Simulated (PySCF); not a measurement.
# Excited-state calculation, with input and output: CH$_{7}$NOSi

System: CH$_{7}$NOSi.
Method: TDDFT BLYP/def2-SVPD, vertical, gas phase, core orbitals frozen in the response (PySCF 2.14.0).

The geometry comes from this level: GFN2-xTB. It belongs to a series of runs on one base structure; here: BLYP/def2-SVPD; 6 states; conv 1e-07.

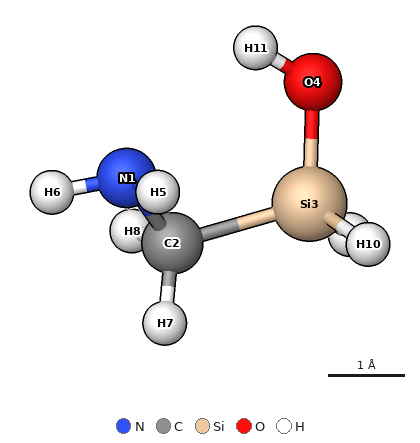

Figure 1. The structure as given in the input (ball-and-stick view, seen at a tilt; atoms are numbered from 1 in the order of the input). Bond lengths as drawn: C–H 1.09 to 1.10 Å, C–N 1.47 Å, C–Si 1.91 Å, H–N 1.02 Å, H–O 0.96 Å, H–Si 1.46 to 1.47 Å and O–Si 1.62 Å.

**The input**
```
{"job": {"kind": "uv", "xc": "BLYP", "basis": "def2-SVPD", "nstates": 6, "ntriplets": 5, "tda": false, "scf": {"conv": 1e-07}}, "charge": 0, "multiplicity": 1}
N     -1.176703     0.874343     0.006093
C     -0.729940    -0.516535    -0.108894
Si     1.179462    -0.526996    -0.024432
O      1.710363     0.741946    -0.885275
H     -0.964543     1.223681     0.935592
H     -2.183680     0.937523    -0.112304
H     -1.182701    -1.174100     0.645400
H     -1.065781    -0.882450    -1.081610
H      1.736472    -1.728523    -0.635534
H      1.601372    -0.376490     1.372580
H      1.081104     1.430272    -1.097658
```

The first line tells a small driver script what to run in PySCF; the rest is the geometry in Å.

Machine: 1 CPU thread, shared host.

Command:
```bash
OMP_NUM_THREADS=1 python <driver script> task.json out
```

**What the program printed**
```
final grid: 82944 points
cycle   1  E = -461.3688953123  dE =  2.922e-01  |g| = 9.188e-01  |ddm| = 4.179e+00
cycle   2  E = -460.6115707685  dE =  7.573e-01  |g| = 2.088e+00  |ddm| = 3.253e+00
cycle   3  E = -461.5312644735  dE = -9.197e-01  |g| = 1.959e-01  |ddm| = 2.141e+00
cycle   4  E = -461.5370176942  dE = -5.753e-03  |g| = 1.354e-01  |ddm| = 4.781e-01
cycle   5  E = -461.5412022915  dE = -4.185e-03  |g| = 2.750e-02  |ddm| = 1.864e-01
cycle   6  E = -461.5413862413  dE = -1.839e-04  |g| = 1.015e-02  |ddm| = 4.519e-02
cycle   7  E = -461.5414085407  dE = -2.230e-05  |g| = 2.070e-03  |ddm| = 1.709e-02
cycle   8  E = -461.5414095137  dE = -9.730e-07  |g| = 4.009e-04  |ddm| = 2.902e-03
cycle   9  E = -461.5414095545  dE = -4.079e-08  |g| = 7.145e-05  |ddm| = 6.928e-04
converged SCF energy = -461.5414095545

Static polarisability (au): isotropic 55.163, principal 50.214 53.886 61.389

Singlet excitations
state   eV       nm        f      main configurations
  1   5.2753    235.0   0.01246   H->L 1.00
  2   5.7276    216.5   0.01410   H->L+1 1.00
  3   6.3968    193.8   0.00471   H-1->L 0.98
  4   6.4481    192.3   0.00600   H->L+2 0.97
  5   6.7048    184.9   0.02770   H->L+3 0.97
  6   6.8015    182.3   0.00812   H->L+4 0.94

Triplet excitations (Tamm-Dancoff, eV): 5.0571 5.5973 6.2297 6.3134 6.5863
```

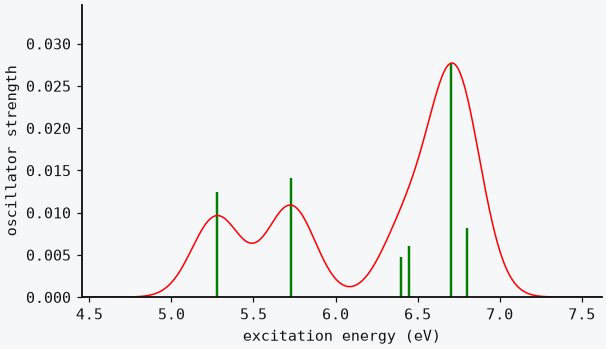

Figure 2. Computed excitations as sticks (degenerate states added up, dark ones marked on the axis), with a Gaussian envelope of 0.35 eV full width at half maximum, scaled to the tallest. Of the 6 states the lowest lies at 5.28 eV (f = 0.012); the strongest line is at 6.70 eV, or 185 nm (f = 0.028).

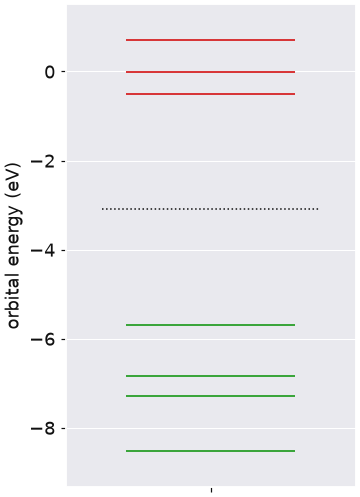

Figure 3. Orbital energies near the frontier; the dotted line parts filled from empty levels, and levels within 0.02 eV of each other stand side by side. Highest filled −5.69 eV, lowest empty −0.50 eV, 5.19 eV apart.

**Summary**

- outcome: converged
- total energy: −461.541410 hartree
- HOMO: −5.69 eV
- LUMO: −0.50 eV
- dipole moment: 2.62 D
- mean polarisability: 55.16 a.u.
- lowest singlet excitation: 5.28 eV
- wall time: 11 s
- peak memory: 0.5 GiB

**Remarks**

Settings noted for this run: BLYP/def2-SVPD; 6 states; conv 1e-07.

Hardware used: one thread of Intel Xeon Platinum 8375C. The machine was shared with other jobs.
